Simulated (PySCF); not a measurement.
Run report: NH3, core-level calculation

The run: core-level calculation of NH3, SMILES N. Method and program: delta-SCF UKS CAM-B3LYP, pcX-2 on the ionised atom, pcseg-1 elsewhere, spin-free X2C (PySCF 2.14.0).

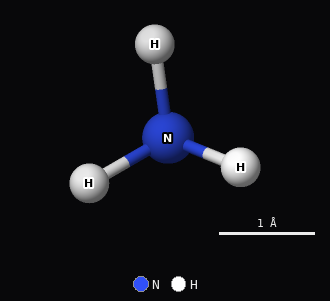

**Figure 1.** The structure as given in the input (ball-and-stick view, seen at an oblique angle).

Input:
```
{"job": {"kind": "xps", "xc": "CAM-B3LYP"}, "charge": 0, "multiplicity": 1}
N     -0.286666    -0.001050    -0.075089
H      0.311137    -0.119647    -0.892752
H      0.041200     0.852756     0.375917
H     -0.027523    -0.756616     0.559004
```

The first line tells a small driver script what to run in PySCF; the rest is the geometry in Å.

Hardware: 1 CPU thread, shared host.

Command:
```bash
OMP_NUM_THREADS=1 python <driver script> task.json out
```

Log:
```
ground state, core basis on atom 0 (N), 60 functions
  cycle   1  E = -56.55144927  |g| = 3.49e-01
  cycle   2  E = -56.55061635  |g| = 3.80e-01
  cycle   3  E = -56.57831153  |g| = 2.25e-02
  cycle   4  E = -56.57839027  |g| = 3.99e-03
  cycle   5  E = -56.57839395  |g| = 3.94e-04
  E(ground) = -56.57838614 Eh
hole in N 1s of atom 0
  cycle   1  E = -41.02095511  |g| = 1.85e+00
  cycle   2  E = -40.98623901  |g| = 1.61e+00
  cycle   3  E = -41.66155244  |g| = 1.93e-01
  cycle   4  E = -41.67250448  |g| = 1.33e-02
  cycle   5  E = -41.67259739  |g| = 3.64e-03
  cycle   6  E = -41.67261288  |g| = 1.23e-03
  cycle   7  E = -41.67261523  |g| = 2.49e-04
  E(ion) = -41.67261670 Eh   <S^2> = 0.7586   hole on atom = 1.000   binding energy = 405.607 eV
```

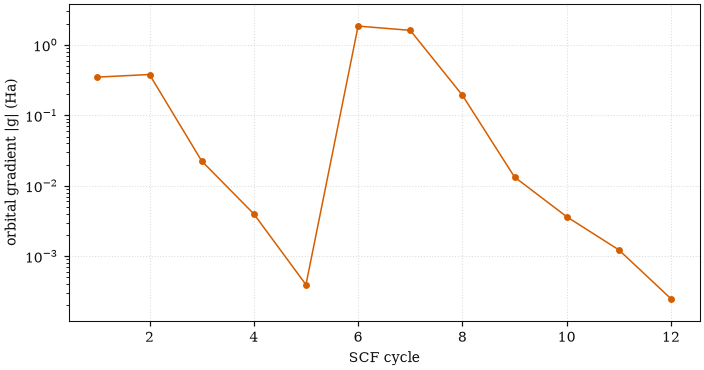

**Figure 2.** Convergence of the self-consistent field: orbital gradient |g| against the SCF cycle. All cycles printed in the log are drawn one after another.

Summary:

| quantity | value |
| --- | --- |
| outcome | converged |
| wall time | 0.81 s |
| peak memory | 0.25 GiB |

Hardware used: one thread of Arm Neoverse V1. The machine was shared with other jobs.
